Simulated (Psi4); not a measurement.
# C3H8O2 (2-methoxyethanol) at MP2/def2-SVP

Aim: the energy change on altering one bond length of C3H8O2 (2-methoxyethanol) at MP2/def2-SVP, from 2 runs. 

The results are computed with Psi4 1.11.

1 further run of the same task is left out (set aside as unsound or not needed).

### 1 The structure to begin with

C3H8O2 has 13 atoms, charge 0, and is taken as a singlet. SMILES: `COCCO`. The shape is that of a PBE0-D4/def2-TZVP optimisation. This is a higher conformer, about 14 kJ/mol above the lowest found by a separate search.

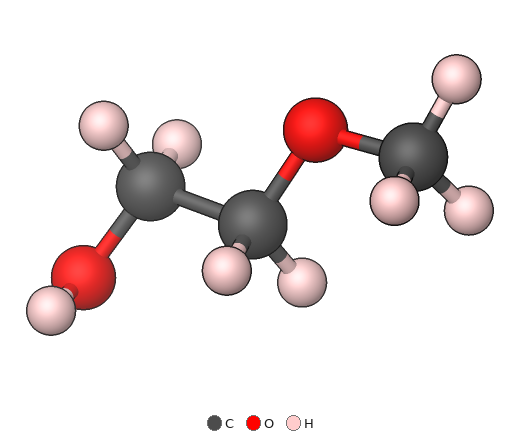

The structure, seen from a chosen angle (carbon dark grey, oxygen red, hydrogen pink).

### 2 The energy at MP2/def2-SVP

File c3h8o2.xyz:

```xyz
13
C3H8O2
C      1.500200     1.121600     0.970800
O      0.162300     0.848100     0.662000
C      0.024000    -0.208700    -0.245700
C     -1.449900    -0.403900    -0.532700
O     -1.668200    -1.449700    -1.452500
H      1.513200     1.951300     1.677800
H      1.992500     0.253600     1.431600
H      2.070300     1.406800     0.075800
H      0.451300    -1.136400     0.173800
H      0.558800     0.001400    -1.184200
H     -1.986600    -0.567200     0.410500
H     -1.854700     0.501700    -0.988300
H     -1.427800    -2.279900    -1.033700
```

File c3h8o2_ase.py:

```python
import numpy as np
from ase.calculators.psi4 import Psi4
from ase.io import read

atoms = read('c3h8o2.xyz')
calc = Psi4(atoms=atoms, method='mp2', basis='def2-SVP', memory='1600MB', num_threads=1, charge=0, multiplicity=1, label='psi4-calc')
calc.psi4.set_options({'puream': True, 'e_convergence': 1e-09, 'd_convergence': 1e-08, 'scf_type': 'pk', 'num_frozen_docc': 5, 'mp2_type': 'conv'})
atoms.calc = calc

print(f'energy: {atoms.get_potential_energy():.6f} eV')
```

Run with:

```sh
$ python c3h8o2_ase.py
```

psi4-calc.dat:

```text
[...]
  Running in c1 symmetry.
[...]
  Nuclear repulsion =  189.566255657449375
[...]
  Multiplicity = 1
[...]
  Nalpha       = 21
  Nbeta        = 21
[...]
    Number of basis functions: 110
[...]
   @RHF iter   1:  -267.63916351868494   -6.54608e-01   4.12728e-03 ADIIS/DIIS
[...]
   @RHF iter  12:  -267.75529282274726   -1.98952e-12   2.30674e-09 DIIS
[...]
    Orbital Energies [Eh]
    ---------------------
    Doubly Occupied:
       1A    -20.552509     2A    -20.549138     3A    -11.281708
       4A    -11.278547     5A    -11.274146     6A     -1.372233
       7A     -1.343157     8A     -1.007573     9A     -0.901471
      10A     -0.833189    11A     -0.706225    12A     -0.673757
      13A     -0.663591    14A     -0.635967    15A     -0.593926
      16A     -0.571006    17A     -0.544953    18A     -0.493823
      19A     -0.483176    20A     -0.443684    21A     -0.427904
[...]
  @RHF Final Energy:  -267.75529282274726
   => Energetics <=
    Nuclear Repulsion Energy =            189.5662556574493749
    One-Electron Energy =                -741.3797328441330592
    Two-Electron Energy =                 284.0581843639364479
    Total Energy =                       -267.7552928227472648
[...]
 Multipole Moments:
 ------------------------------------------------------------------------------------
     Multipole            Electronic (a.u.)      Nuclear  (a.u.)        Total (a.u.)
 ------------------------------------------------------------------------------------
 L = 1.  Multiply by 2.5417464519 to convert [e a0] to [Debye]
 Dipole X            :         -2.6529721            3.3866269            0.7336549
 Dipole Y            :         -0.7857058            0.4541565           -0.3315493
 Dipole Z            :         -1.0387423            1.4887119            0.4499695
 Magnitude           :                                                    0.9223053
[...]
	SCS-MP2 Total Energy (a.u.)        :  -268.54344470282518
	SOS-MP2 Total Energy (a.u.)        :  -268.47958316328783
	SCSN-MP2 Total Energy (a.u.)       :  -268.09248175150469
[...]
	SOS-PI-MP2 Total Energy (a.u.)     :  -268.60029822004458
[...]
	MP2 Total Energy (a.u.)            :  -268.55045272514326
[...]
```

On the terminal:

```text
energy: -7307.630036 eV
```

Run time: 12 s. Hardware: 1 thread of Intel Xeon Platinum 8259CL at 2.50GHz (Skylake/Cascade Lake), shared host; peak memory 0.81 GiB.

### 3 The distorted shape, same level

File job.json:

```json
{
  "schema_name": "qcschema_input",
  "schema_version": 1,
  "molecule": {
    "schema_name": "qcschema_molecule",
    "schema_version": 2,
    "symbols": ["C", "O", "C", "C", "O", "H", "H", "H", "H", "H", "H", "H", "H"],
    "geometry": [2.96563602, 3.11800275, 2.69215864, 0.43737144, 2.60116266, 2.10861121, 0.04535343, -0.39438584, -0.46430571, -2.73991391, -0.76326038, -1.00665711, -3.15244112, -2.73953596, -2.7448272, 2.99020246, 4.68590852, 4.02819501, 3.8959482, 1.47772048, 3.56294444, 4.04296889, 3.65695264, 1.00085376, 0.8528334, -2.14748477, 0.3284344, 1.05597896, 0.00264562, -2.23781368, -3.75412992, -1.07185266, 0.77573257, -3.50487504, 0.9480756, -1.86761633, -2.69815096, -4.30838659, -1.9534099],
    "molecular_charge": 0,
    "molecular_multiplicity": 1,
    "fix_symmetry": "c1",
    "fix_com": true,
    "fix_orientation": true
  },
  "driver": "energy",
  "model": {
    "method": "mp2",
    "basis": "def2-SVP"
  },
  "keywords": {
    "puream": true,
    "e_convergence": 1e-09,
    "d_convergence": 1e-08,
    "scf_type": "pk",
    "num_frozen_docc": 5,
    "mp2_type": "conv"
  }
}
```

Run with:

```sh
$ psi4 --qcschema job.json -n 1 --memory 1600MB
```

stdout:

```text
[...]
  Running in c1 symmetry.
[...]
  Nuclear repulsion =  173.488853217172903
[...]
  Multiplicity = 1
[...]
  Nalpha       = 21
  Nbeta        = 21
[...]
    Number of basis functions: 110
[...]
   @RHF iter   1:  -267.48831388582238   -1.31631e+00   4.52997e-03 ADIIS/DIIS
[...]
   @RHF iter  13:  -267.62751817032694   -2.25668e-11   8.59363e-09 DIIS
[...]
    Orbital Energies [Eh]
    ---------------------
    Doubly Occupied:
       1A    -20.575580     2A    -20.538650     3A    -11.337563
       4A    -11.300887     5A    -11.257477     6A     -1.369401
       7A     -1.253829     8A     -1.019824     9A     -0.864923
      10A     -0.851149    11A     -0.718299    12A     -0.650093
      13A     -0.620966    14A     -0.598378    15A     -0.583202
      16A     -0.579838    17A     -0.549337    18A     -0.508461
      19A     -0.475729    20A     -0.409817    21A     -0.385018
[...]
  @RHF Final Energy:  -267.62751817032694
   => Energetics <=
    Nuclear Repulsion Energy =            173.4888532171729025
    One-Electron Energy =                -709.3358962812203572
    Two-Electron Energy =                 268.2195248937205747
    Total Energy =                       -267.6275181703269368
[...]
 Multipole Moments:
 ------------------------------------------------------------------------------------
     Multipole            Electronic (a.u.)      Nuclear  (a.u.)        Total (a.u.)
 ------------------------------------------------------------------------------------
 L = 1.  Multiply by 2.5417464519 to convert [e a0] to [Debye]
 Dipole X            :         17.7071127          -17.2133282            0.4937845
 Dipole Y            :        -14.9045663           13.8987316           -1.0058347
 Dipole Z            :         -5.9955250            5.8747673           -0.1207578
 Magnitude           :                                                    1.1269911
[...]
	SCS-MP2 Total Energy (a.u.)        :  -268.44190425223769
	SOS-MP2 Total Energy (a.u.)        :  -268.37715828656803
	SCSN-MP2 Total Energy (a.u.)       :  -267.96937686906250
[...]
	SOS-PI-MP2 Total Energy (a.u.)     :  -268.50209830594150
[...]
	MP2 Total Energy (a.u.)            :  -268.44645616420337
[...]
```

The result, in JSON:

```text
{
 "driver": "energy",
 "model": {
  "method": "mp2",
  "basis": "def2-SVP"
 },
 "success": true,
 "return_result": -268.44645616420337,
 "properties": {
  "calcinfo_nbasis": 110,
  "calcinfo_nmo": 110,
  "calcinfo_nalpha": 21,
  "calcinfo_nbeta": 21,
  "calcinfo_natom": 13,
  "nuclear_repulsion_energy": 173.4888532171729,
  "return_energy": -268.44645616420337,
  "scf_one_electron_energy": -709.3358962812204,
  "scf_two_electron_energy": 268.2195248937206,
  "scf_dipole_moment": [0.49378445340997956, -1.0058346605223285, -0.12075775033297553],
  "scf_total_energy": -267.62751817032694,
  "scf_iterations": 13,
  "mp2_same_spin_correlation_energy": -0.19423789700887295,
  "mp2_opposite_spin_correlation_energy": -0.6247000968675589,
  "mp2_singles_energy": 0.0,
  "mp2_doubles_energy": -0.8189379938764318,
  "mp2_correlation_energy": -0.8189379938764318,
  "mp2_total_energy": -268.44645616420337
 }
}
```

It took 11 s on 1 thread of Intel Xeon Platinum 8259CL at 2.50GHz (Skylake/Cascade Lake), shared host; peak memory 0.8 GiB.

### 4 Summary of results

At MP2/def2-SVP, 5 core orbitals frozen:

| quantity | value |
| --- | --- |
| first shape: total energy | -268.55045 Eh |
| first shape: HOMO energy (Hartree–Fock orbitals) | -11.64 eV |
| first shape: LUMO energy (Hartree–Fock orbitals) | 4.67 eV |
| first shape: HOMO–LUMO gap (Hartree–Fock orbitals) | 16.31 eV |
| first shape: correlation energy (5 core orbitals frozen) | -795.2 mEh |
| distorted shape: total energy | -268.44646 Eh |
| distorted shape: HOMO energy (Hartree–Fock orbitals) | -10.48 eV |
| distorted shape: LUMO energy (Hartree–Fock orbitals) | 2.24 eV |
| distorted shape: HOMO–LUMO gap (Hartree–Fock orbitals) | 12.72 eV |
| distorted shape: correlation energy (5 core orbitals frozen) | -818.9 mEh |
| energy change with the O2–C3 bond stretched from 1.400 to 2.100 Å | 2.830 eV |

**Reading.** With the O2–C3 bond stretched from 1.400 to 2.100 Å the energy rises by 2.83 eV (273 kJ/mol). The first shape isn't relaxed at this level, so the change isn't measured from a minimum.
